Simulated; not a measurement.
Geometry relaxation, with input and output: SiPH4O2

SiPH4O2, multiplicity 2, computed with B3LYP/def2-SVP, UKS.

Figures and captions count atoms from 1; the log counts them from 0 in places.

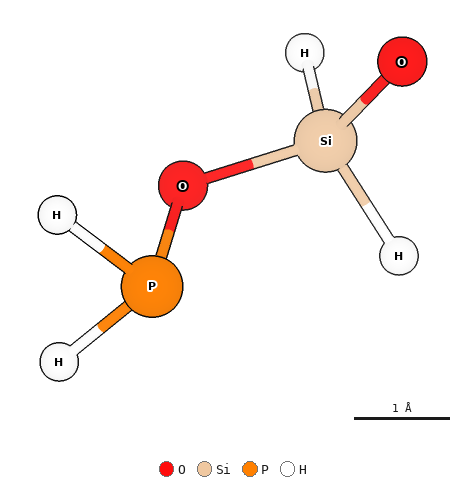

*The starting structure (ball-and-stick view, seen at an oblique angle).*

Bond lengths as drawn: H–P 1.42 Å, H–Si 1.47 to 1.49 Å, O–P 1.65 Å and O–Si 1.64 to 1.65 Å.

Input:
```yaml
crystal:
  periodic: [false, false, false]
  atoms:
    - {symbol: O, position_ang: [-0.307900, 1.144300, -1.642900]}
    - {symbol: Si, position_ang: [0.817700, 0.562000, -0.606400]}
    - {symbol: O, position_ang: [0.302400, -0.778100, 0.201800]}
    - {symbol: P, position_ang: [-0.942200, -0.834900, 1.277600]}
    - {symbol: H, position_ang: [1.170600, 1.605300, 0.391300]}
    - {symbol: H, position_ang: [1.964500, 0.123500, -1.421100]}
    - {symbol: H, position_ang: [-0.305900, -1.590900, 2.302600]}
    - {symbol: H, position_ang: [-1.612000, -1.984300, 0.770600]}
basis:
  gaussian:
    orbitals: def2-SVP
magnetization:
  spin_polarized: true
  initial_magnetization: 1
hamiltonian:
  xc: {name: B3LYP}
relax: {}
```

Run on 1 thread of Arm Neoverse V1, 24 GiB of memory available, shared host.

Command:
```bash
dft run molecule.yaml --threads 1 --pin off --max-ram 3480MiB --events-out events.jsonl --progress --plain --runs-dir runs
```

Output:
```
The last accepted step is kept in runs//last_step.txt (removed where the run ends without a failure and the disk answers)
Functional definition: B3LYP
  name "B3LYP"
  parameter a0 = 0.2
  parameter ax = 0.72
  parameter ac = 0.81
  exchange = (1 - a0 - ax)*slater_x + ax*b88_x + a0*exact_x
  correlation = (1 - ac)*vwn_rpa_c + ac*lyp_c
845 factors; integrals over basis functions are off by at most 3.3e-4 eV
mean field evaluation 1: about -21302.1597 eV, gradient 5.5e1 eV
mean field evaluation 2: about -20992.2274 eV, gradient 1.4e2 eV
mean field evaluation 4: about -21312.6817 eV, gradient 1.9e1 eV
mean field evaluation 8: about -21317.4341 eV, gradient 2.7e0 eV
mean field evaluation 16: about -21317.4715 eV, gradient 5.1e-3 eV
mean field evaluation 32: about -21317.4716 eV, gradient 5.4e-6 eV
mean field -21317.47156153 eV, -783.4026303849 hartree, gradient 5.3e-6 eV, S^2 0.753961; 3 other end points of the search recorded, 0 dependent functions left out
the calculation of the forces begins
reference -21317.47178708 eV, -783.4026386737 hartree; 25, 24 occupied and 59, 60 virtual orbitals, 845 factors
relax step   1: F+E_penalty+E_count = -21317.47156153 eV  Δ(F+E_penalty+E_count) = +0.000e0 eV  max|allowed force component| = 7.810e-1 eV/Å  Δτ_max = 0.0000 Å  (83 SCF iters, accepted)
these checks for a lower state are left out or cut short: starts, cluster_reference, orbital_swaps, neighbouring_geometries, increment
845 factors; integrals over basis functions are off by at most 3.3e-4 eV
mean field -21317.52673122 eV, -783.4046578336 hartree, gradient 1.4e-5 eV, S^2 0.753897; 0 other end points of the search recorded, 0 dependent functions left out
[... from here on the field's lines of each further geometry are left out, up to the last ...]
relax step   2: F+E_penalty+E_count = -21317.52673122 eV  Δ(F+E_penalty+E_count) = -5.517e-2 eV  max|allowed force component| = 5.212e-1 eV/Å  Δτ_max = 0.0526 Å  (43 SCF iters, accepted)
relax step   3: F+E_penalty+E_count = -21317.55168253 eV  Δ(F+E_penalty+E_count) = -2.495e-2 eV  max|allowed force component| = 1.453e-1 eV/Å  Δτ_max = 0.0702 Å  (69 SCF iters, accepted)
relax step   4: F+E_penalty+E_count = -21317.55500885 eV  Δ(F+E_penalty+E_count) = -3.326e-3 eV  max|allowed force component| = 1.626e-1 eV/Å  Δτ_max = 0.0778 Å  (71 SCF iters, accepted)
relax step   5: F+E_penalty+E_count = -21317.55692444 eV  Δ(F+E_penalty+E_count) = -1.916e-3 eV  max|allowed force component| = 5.810e-2 eV/Å  Δτ_max = 0.0206 Å  (66 SCF iters, accepted)
relax step   6: F+E_penalty+E_count = -21317.55761207 eV  Δ(F+E_penalty+E_count) = -6.876e-4 eV  max|allowed force component| = 4.107e-2 eV/Å  Δτ_max = 0.0112 Å  (36 SCF iters, accepted)
relax step   7: F+E_penalty+E_count = -21317.55891096 eV  Δ(F+E_penalty+E_count) = -1.299e-3 eV  max|allowed force component| = 2.154e-2 eV/Å  Δτ_max = 0.0579 Å  (39 SCF iters, accepted)
relax step   8: F+E_penalty+E_count = -21317.55341550 eV  Δ(F+E_penalty+E_count) = +5.495e-3 eV  max|allowed force component| = 4.635e-1 eV/Å  Δτ_max = 0.1814 Å  (41 SCF iters, rejected (line search))
relax step   9: F+E_penalty+E_count = -21317.55777323 eV  Δ(F+E_penalty+E_count) = +1.138e-3 eV  max|allowed force component| = 1.205e-1 eV/Å  Δτ_max = 0.0528 Å  (43 SCF iters, rejected (line search))
relax step  10: F+E_penalty+E_count = -21317.55946375 eV  Δ(F+E_penalty+E_count) = -5.528e-4 eV  max|allowed force component| = 1.313e-2 eV/Å  Δτ_max = 0.0264 Å  (37 SCF iters, accepted)
relax step  11: F+E_penalty+E_count = -21317.56030294 eV  Δ(F+E_penalty+E_count) = -8.392e-4 eV  max|allowed force component| = 1.392e-1 eV/Å  Δτ_max = 0.0975 Å  (40 SCF iters, accepted)
relax step  12: F+E_penalty+E_count = -21317.56074454 eV  Δ(F+E_penalty+E_count) = -4.416e-4 eV  max|allowed force component| = 5.041e-2 eV/Å  Δτ_max = 0.0036 Å  (39 SCF iters, accepted)
relax step  13: F+E_penalty+E_count = -21317.56052575 eV  Δ(F+E_penalty+E_count) = +2.188e-4 eV  max|allowed force component| = 6.325e-2 eV/Å  Δτ_max = 0.0365 Å  (41 SCF iters, rejected (line search))
relax step  14: F+E_penalty+E_count = -21317.56101717 eV  Δ(F+E_penalty+E_count) = -2.726e-4 eV  max|allowed force component| = 1.079e-2 eV/Å  Δτ_max = 0.0178 Å  (38 SCF iters, accepted)
relax step  15: F+E_penalty+E_count = -21317.56132677 eV  Δ(F+E_penalty+E_count) = -3.096e-4 eV  max|allowed force component| = 1.281e-2 eV/Å  Δτ_max = 0.0491 Å  (40 SCF iters, accepted)
relax step  16: F+E_penalty+E_count = -21317.56134678 eV  Δ(F+E_penalty+E_count) = -2.001e-5 eV  max|allowed force component| = 7.552e-2 eV/Å  Δτ_max = 0.0516 Å  (42 SCF iters, accepted)
the calculation of the forces begins
reference -21317.56168300 eV, -783.4059422879 hartree; 25, 24 occupied and 59, 60 virtual orbitals, 845 factors
relax step  17: F+E_penalty+E_count = -21317.56145402 eV  Δ(F+E_penalty+E_count) = -1.072e-4 eV  max|allowed force component| = 9.780e-3 eV/Å  Δτ_max = 0.0084 Å  (39 SCF iters, accepted)
845 factors; integrals over basis functions are off by at most 3.5e-4 eV
mean field evaluation 192: about -21315.2117 eV, gradient 2.4e1 eV
```

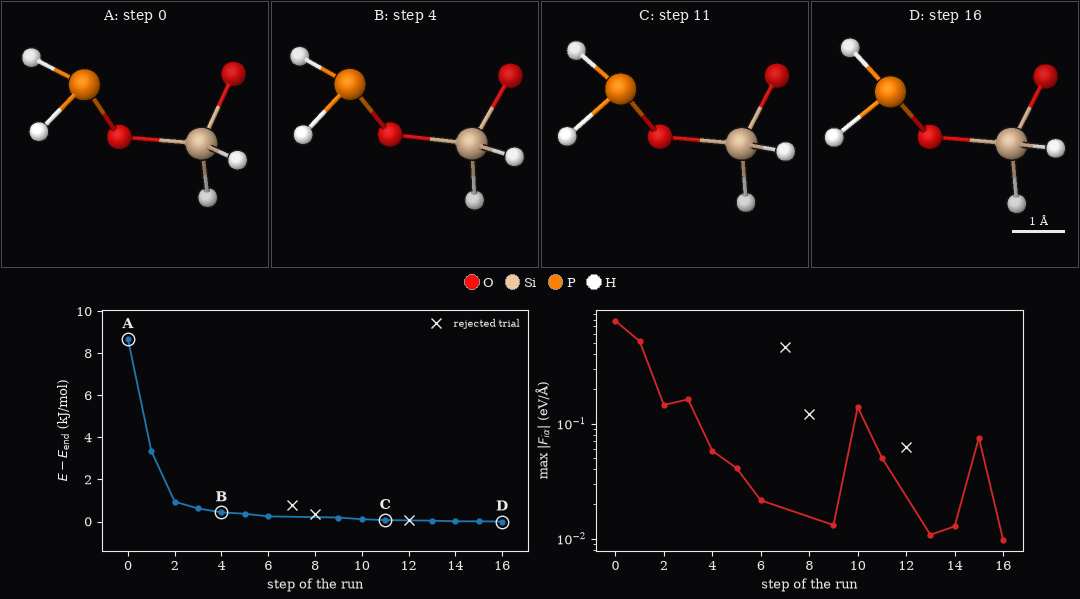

*Frames of the relaxation (ball-and-stick view, seen at a tilt) above the curves, on which the letters mark them (the first geometry is step 0 here and step 1 in the log).*

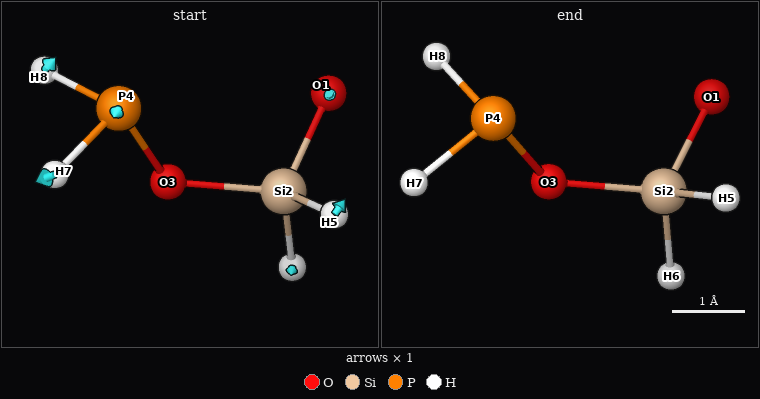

*Before (left) and after (right) the relaxation, at one scale (ball-and-stick view, seen at a tilt). The teal arrows give the displacements, at true length.*

The energy falls by 8.67 kJ/mol in 16 geometry steps. The largest force component goes from 0.78 to 0.0098 eV/Å. The line search rejected the trial steps at points 7, 8, 12 (counted from 0) and went back. The atom that moves furthest after the best rigid fit is H7 (0.40 Å). Largest moves by element: H 0.40 Å, P 0.24 Å, O 0.17 Å, Si 0.02 Å. Among the contacts that change: O3–P4 1.646 → 1.682 Å, O1–Si2 1.637 → 1.670 Å, P4–H8 1.424 → 1.435 Å, Si2–H6 1.473 → 1.485 Å. Among the angles that change: O1–Si2–H5 109.8° → 101.6°, Si2–O3–P4 125.8° → 131.3°, O1–Si2–O3 112.6° → 115.9°. (Atoms are counted from 1 in the order of the input.)

```
mean field -21317.56145402 eV, -783.4059338729 hartree, gradient 6.9e-6 eV, S^2 0.753745; 3 other end points of the search recorded, 0 dependent functions left out
the calculation of the forces begins
reference -21317.56168300 eV, -783.4059422879 hartree; 25, 24 occupied and 59, 60 virtual orbitals, 845 factors
Total energy: -21317.56168300 eV, -783.4059422879 hartree
Atom 0 at    -0.232429     1.117202    -1.795224 Å, force     0.000392    -0.000861     0.001412 eV/Å
Atom 1 at     0.821268     0.555955    -0.626902 Å, force     0.004031    -0.000021    -0.004711 eV/Å
Atom 2 at     0.297790    -0.746170     0.255661 Å, force    -0.002171     0.007244     0.004029 eV/Å
Atom 3 at    -0.843045    -0.867654     1.486251 Å, force     0.004372    -0.009780    -0.003354 eV/Å
Atom 4 at     0.987819     1.767660     0.233958 Å, force    -0.000392    -0.000202     0.000113 eV/Å
Atom 5 at     2.072447     0.121529    -1.298102 Å, force    -0.001707    -0.000105     0.000677 eV/Å
Atom 6 at    -0.240570    -1.962937     2.187550 Å, force    -0.008056     0.003729    -0.005174 eV/Å
Atom 7 at    -1.776079    -1.738685     0.830307 Å, force     0.003531    -0.000005     0.007007 eV/Å
Dipole moment:     0.118340    -0.158515     0.295247 e Å
```

Trajectory as extended XYZ (Å, eV, eV/Å), 17 frames, from step=1 to step=17:
```
8
Properties=species:S:1:pos:R:3:forces:R:3 step=1 energy=-21317.47156
O    -0.3079    1.1443   -1.6429   -0.5488   0.6128  -0.6677
Si    0.8177    0.5620   -0.6064    0.5691  -0.2676   0.4781
O     0.3024   -0.7781    0.2018    0.6005  -0.3806  -0.2547
P    -0.9422   -0.8349    1.2776   -0.7810   0.0957   0.6150
H     1.1706    1.6053    0.3913   -0.0237   0.2425  -0.0807
H     1.9645    0.1235   -1.4211    0.2232  -0.0008  -0.2153
H    -0.3059   -1.5909    2.3026    0.0808  -0.1381   0.1732
H    -1.6120   -1.9843    0.7706   -0.1202  -0.1639  -0.0479
8
Properties=species:S:1:pos:R:3:forces:R:3 step=2 energy=-21317.52673
O    -0.2829    1.1867   -1.6614   -0.3062   0.3391  -0.3475
Si    0.8231    0.5582   -0.6086    0.3792  -0.1931   0.2167
O     0.2944   -0.7842    0.2079    0.4081  -0.1128  -0.2155
P    -0.9563   -0.8562    1.2981   -0.5212   0.0429   0.4420
H     1.1748    1.6403    0.3555   -0.0518   0.0791  -0.0427
H     1.9812    0.1326   -1.4347    0.0385  -0.0354  -0.0299
H    -0.3156   -1.6198    2.3250    0.0615  -0.0588   0.0231
H    -1.6315   -2.0106    0.7917   -0.0082  -0.0609  -0.0461
8
Properties=species:S:1:pos:R:3:forces:R:3 step=3 energy=-21317.55168
O    -0.2529    1.2451   -1.6864    0.0087  -0.0023   0.0451
Si    0.8290    0.5555   -0.6144    0.0179  -0.0703  -0.0622
O     0.2815   -0.7788    0.2169    0.0576   0.1453  -0.0767
P    -0.9768   -0.8675    1.3317   -0.0160  -0.1354   0.0715
H     1.1544    1.6725    0.3238   -0.0131  -0.0085  -0.0240
H     1.9903    0.1047   -1.4319   -0.0428  -0.0160   0.0828
H    -0.3057   -1.6544    2.3297   -0.0114   0.0395  -0.0355
H    -1.6325   -2.0302    0.8041   -0.0009   0.0476  -0.0010
8
Properties=species:S:1:pos:R:3:forces:R:3 step=4 energy=-21317.55501
O    -0.2320    1.2645   -1.7170    0.0016  -0.0064   0.0155
Si    0.8258    0.5739   -0.6246   -0.0608  -0.0851   0.0543
O     0.2546   -0.7217    0.2404    0.0113  -0.0470  -0.0240
P    -0.9742   -0.8934    1.3729   -0.0662   0.1626   0.0493
H     1.1483    1.7210    0.2762    0.0109   0.0252  -0.0122
H     1.9873    0.0510   -1.3850    0.0432   0.0299  -0.0188
H    -0.2818   -1.7257    2.3099    0.0681  -0.0307   0.0002
H    -1.6408   -2.0226    0.8008   -0.0081  -0.0486  -0.0643
8
Properties=species:S:1:pos:R:3:forces:R:3 step=5 energy=-21317.55692
O    -0.2405    1.2529   -1.7096    0.0011  -0.0127   0.0141
Si    0.8227    0.5632   -0.6217    0.0008  -0.0193   0.0082
O     0.2542   -0.7332    0.2420    0.0347   0.0427  -0.0581
P    -0.9762   -0.8855    1.3783    0.0298   0.0169  -0.0034
H     1.1452    1.7166    0.2721   -0.0123   0.0168   0.0067
H     1.9982    0.0632   -1.3796   -0.0035  -0.0064   0.0005
H    -0.2687   -1.7235    2.3025   -0.0363  -0.0225   0.0042
H    -1.6475   -2.0068    0.7894   -0.0143  -0.0156   0.0277
8
Properties=species:S:1:pos:R:3:forces:R:3 step=6 energy=-21317.55761
O    -0.2432    1.2465   -1.7068   -0.0065   0.0008  -0.0018
Si    0.8258    0.5620   -0.6219    0.0124   0.0081  -0.0137
O     0.2617   -0.7376    0.2382    0.0010  -0.0075   0.0008
P    -0.9701   -0.8793    1.3761    0.0247  -0.0411   0.0016
H     1.1389    1.7172    0.2741   -0.0053   0.0056   0.0004
H     2.0025    0.0695   -1.3839   -0.0071  -0.0032   0.0144
H    -0.2775   -1.7303    2.3007   -0.0045   0.0153   0.0031
H    -1.6510   -2.0011    0.7969   -0.0147   0.0219  -0.0047
8
Properties=species:S:1:pos:R:3:forces:R:3 step=7 energy=-21317.55891
O    -0.2478    1.2218   -1.7180   -0.0070   0.0013  -0.0050
Si    0.8247    0.5607   -0.6224    0.0215  -0.0150  -0.0076
O     0.2732   -0.7433    0.2413    0.0145   0.0214   0.0015
P    -0.9440   -0.8750    1.3954   -0.0026  -0.0052   0.0137
H     1.1119    1.7320    0.2624   -0.0123  -0.0080   0.0050
H     2.0162    0.0758   -1.3646   -0.0005   0.0051  -0.0005
H    -0.2693   -1.7753    2.2848    0.0037   0.0014  -0.0061
H    -1.6779   -1.9499    0.7946   -0.0173  -0.0011  -0.0011
8
Properties=species:S:1:pos:R:3:forces:R:3 step=8 energy=-21317.55341 accepted=F
O    -0.2559    1.1449   -1.7574    0.0402  -0.0211   0.0152
Si    0.8246    0.5546   -0.6274    0.0124  -0.0050   0.0330
O     0.3049   -0.7520    0.2560   -0.0111   0.1123   0.0023
P    -0.8671   -0.8595    1.4603   -0.0291  -0.4635  -0.0276
H     1.0189    1.7725    0.2290   -0.0116  -0.0821  -0.0381
H     2.0641    0.0967   -1.3066   -0.0301   0.0419  -0.0134
H    -0.2385   -1.9201    2.2235   -0.1825   0.2165  -0.1677
H    -1.7639   -1.7902    0.7961    0.2118   0.2009   0.1962
8
Properties=species:S:1:pos:R:3:forces:R:3 step=9 energy=-21317.55777 accepted=F
O    -0.2450    1.2020   -1.7327    0.0201  -0.0101  -0.0100
Si    0.8307    0.5539   -0.6313   -0.1009   0.0487   0.1205
O     0.2853   -0.7445    0.2442    0.0064  -0.0615  -0.0341
P    -0.9209   -0.8653    1.4115    0.0219   0.0282  -0.0043
H     1.0655    1.7203    0.2778    0.0467   0.0177  -0.0710
H     2.0322    0.0869   -1.3655    0.0171   0.0014   0.0087
H    -0.2621   -1.8049    2.2701    0.0085  -0.0096  -0.0006
H    -1.6986   -1.9016    0.7994   -0.0198  -0.0148  -0.0092
8
Properties=species:S:1:pos:R:3:forces:R:3 step=10 energy=-21317.55946
O    -0.2478    1.2094   -1.7254   -0.0040   0.0003  -0.0047
Si    0.8251    0.5598   -0.6232    0.0114  -0.0093  -0.0014
O     0.2779   -0.7432    0.2445    0.0096   0.0131  -0.0011
P    -0.9332   -0.8729    1.4054   -0.0012  -0.0036   0.0091
H     1.0981    1.7360    0.2596   -0.0079  -0.0043   0.0018
H     2.0229    0.0808   -1.3586    0.0002   0.0030   0.0002
H    -0.2654   -1.7963    2.2755    0.0021  -0.0013  -0.0038
H    -1.6905   -1.9268    0.7956   -0.0103   0.0020  -0.0002
8
Properties=species:S:1:pos:R:3:forces:R:3 step=11 energy=-21317.56030
O    -0.2479    1.1642   -1.7537    0.0196  -0.0120   0.0156
Si    0.8250    0.5575   -0.6251   -0.0105   0.0097   0.0032
O     0.2940   -0.7432    0.2562   -0.0056   0.0199  -0.0001
P    -0.8925   -0.8657    1.4439    0.0039  -0.1392  -0.0104
H     1.0487    1.7540    0.2458   -0.0030  -0.0122  -0.0145
H     2.0464    0.0971   -1.3332   -0.0060   0.0063   0.0017
H    -0.2524   -1.8774    2.2404   -0.0496   0.0611  -0.0508
H    -1.7341   -1.8396    0.7992    0.0512   0.0663   0.0552
8
Properties=species:S:1:pos:R:3:forces:R:3 step=12 energy=-21317.56074
O    -0.2474    1.1642   -1.7534    0.0145  -0.0099   0.0099
Si    0.8254    0.5573   -0.6254   -0.0132   0.0069   0.0064
O     0.2949   -0.7445    0.2548   -0.0089   0.0070   0.0009
P    -0.8913   -0.8670    1.4427    0.0023  -0.0504  -0.0006
H     1.0472    1.7534    0.2461   -0.0008  -0.0094  -0.0110
H     2.0471    0.0984   -1.3334   -0.0017   0.0044   0.0007
H    -0.2544   -1.8766    2.2394   -0.0173   0.0228  -0.0249
H    -1.7342   -1.8384    0.8026    0.0251   0.0286   0.0187
8
Properties=species:S:1:pos:R:3:forces:R:3 step=13 energy=-21317.56053 accepted=F
O    -0.2239    1.1776   -1.7751   -0.0042  -0.0068  -0.0071
Si    0.8201    0.5568   -0.6294    0.0030  -0.0124   0.0054
O     0.2665   -0.7473    0.2321    0.0603   0.0148  -0.0609
P    -0.8856   -0.8669    1.4476   -0.0632  -0.0340   0.0480
H     1.0304    1.7424    0.2552    0.0029   0.0249   0.0138
H     2.0543    0.0991   -1.3151    0.0026  -0.0033  -0.0118
H    -0.2318   -1.8762    2.2282   -0.0027  -0.0005   0.0034
H    -1.7428   -1.8385    0.8301    0.0015   0.0174   0.0092
8
Properties=species:S:1:pos:R:3:forces:R:3 step=14 energy=-21317.56102
O    -0.2435    1.1577   -1.7609    0.0060  -0.0054   0.0023
Si    0.8245    0.5568   -0.6256   -0.0097   0.0010   0.0053
O     0.2933   -0.7453    0.2535    0.0008   0.0095  -0.0041
P    -0.8838   -0.8668    1.4499    0.0036  -0.0108  -0.0004
H     1.0367    1.7545    0.2451    0.0012  -0.0022  -0.0043
H     2.0513    0.1022   -1.3272    0.0008   0.0012   0.0006
H    -0.2511   -1.8894    2.2300   -0.0017   0.0013  -0.0021
H    -1.7402   -1.8228    0.8087   -0.0009   0.0055   0.0026
8
Properties=species:S:1:pos:R:3:forces:R:3 step=15 energy=-21317.56133
O    -0.2353    1.1390   -1.7809    0.0010  -0.0033   0.0003
Si    0.8222    0.5563   -0.6269    0.0038   0.0011  -0.0048
O     0.2927   -0.7463    0.2515   -0.0023  -0.0001  -0.0003
P    -0.8626   -0.8674    1.4685   -0.0059  -0.0071   0.0048
H     1.0105    1.7600    0.2403   -0.0006   0.0043   0.0030
H     2.0634    0.1125   -1.3101   -0.0013  -0.0010  -0.0013
H    -0.2419   -1.9264    2.2087   -0.0074   0.0007  -0.0084
H    -1.7617   -1.7809    0.8225    0.0128   0.0054   0.0067
8
Properties=species:S:1:pos:R:3:forces:R:3 step=16 energy=-21317.56135
O    -0.2313    1.1142   -1.7985    0.0033  -0.0015   0.0047
Si    0.8212    0.5564   -0.6272    0.0060   0.0035  -0.0079
O     0.2984   -0.7455    0.2558   -0.0108   0.0072   0.0136
P    -0.8396   -0.8662    1.4895    0.0011  -0.0755  -0.0110
H     0.9837    1.7695    0.2330    0.0000  -0.0049  -0.0044
H     2.0741    0.1222   -1.2957   -0.0035   0.0040   0.0013
H    -0.2406   -1.9704    2.1836   -0.0171   0.0377  -0.0156
H    -1.7787   -1.7334    0.8330    0.0210   0.0295   0.0191
8
Properties=species:S:1:pos:R:3:forces:R:3 step=17 energy=-21317.56145
O    -0.2324    1.1172   -1.7952    0.0004  -0.0009   0.0014
Si    0.8213    0.5560   -0.6269    0.0040   0.0000  -0.0047
O     0.2978   -0.7462    0.2557   -0.0022   0.0072   0.0040
P    -0.8430   -0.8677    1.4863    0.0044  -0.0098  -0.0034
H     0.9878    1.7677    0.2340   -0.0004  -0.0002   0.0001
H     2.0724    0.1215   -1.2981   -0.0017  -0.0001   0.0007
H    -0.2406   -1.9629    2.1875   -0.0081   0.0037  -0.0052
H    -1.7761   -1.7387    0.8303    0.0035   0.0000   0.0070
```

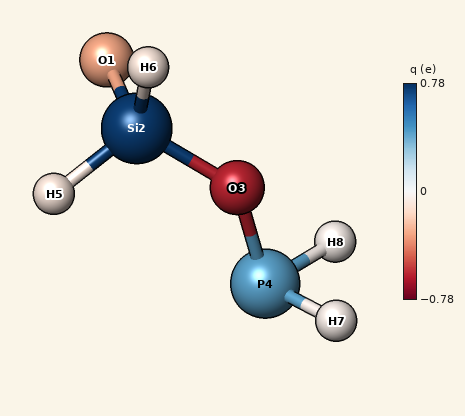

*Mulliken charges, as the colour of each atom (ball-and-stick view, seen at an oblique angle; atoms are numbered from 1 in the order of the input).*

By element: O −0.60 to −0.30, Si +0.74, P +0.42 and H −0.09 to −0.04 e.

Key numbers:

```json
{"quantity": "outcome", "value": "converged"}
{"quantity": "total energy", "value": "−783.405942 hartree"}
{"quantity": "basis functions", "value": "84"}
{"quantity": "largest force", "value": "0.011 eV/Å"}
{"quantity": "⟨S²⟩", "value": "0.754"}
{"quantity": "SCF solution under orbital rotations", "value": "stable"}
{"quantity": "dipole moment", "value": "1.71 D"}
{"quantity": "wall time", "value": "1.9 min"}
{"quantity": "peak memory", "value": "0.24 GiB"}
```
